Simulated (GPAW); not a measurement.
# Charge redistribution in Li₂Se

Li₂Se (space group Fm3̄m, No. 225); a = 6.024 Å. The map shows the electron density less that of free, spherical, neutral atoms set at the same places, in a plane through a Se atom and its nearest Li neighbour. It comes from a density by PBE in GPAW (a 550 eV cutoff and 6 × 6 × 6 k-points). The geometry is the one relaxed with PBE. Green marks more electrons than in the free atoms, pink fewer; grey discs hide the 0.65 Å about each nucleus in or near the plane.

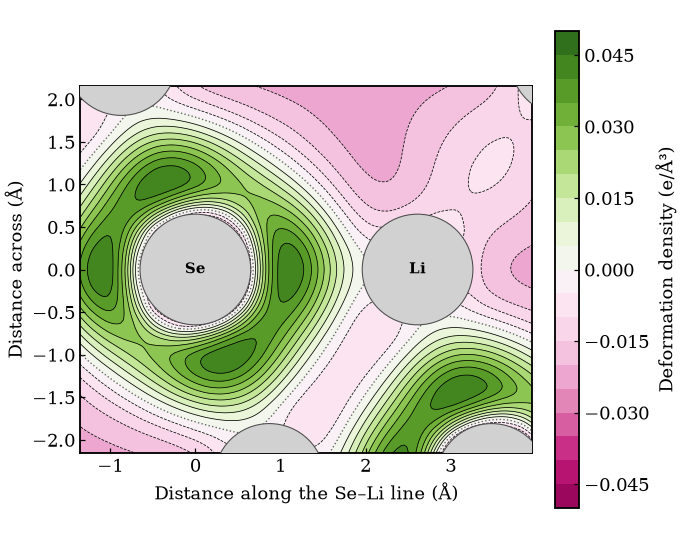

Se and Li are 2.61 Å apart, and the deformation density between them is highest about halfway, at 0.047 e/Å³. Counted over the region closer to an atom than to any other, the charges are Se −0.29 e and Li +0.15 e (positive where electrons were lost). Charges counted in this way are much smaller than oxidation numbers.

Unless a measurement is named, the values are calculated.

Cost of the run (GPAW, SCF and density, PBE, Li2Se, 3 atoms, k-mesh 6×6×6, cutoff 550 eV): 12 s of wall time on 1 thread of Intel Xeon at 2.80GHz (Skylake/Cascade Lake), shared host.
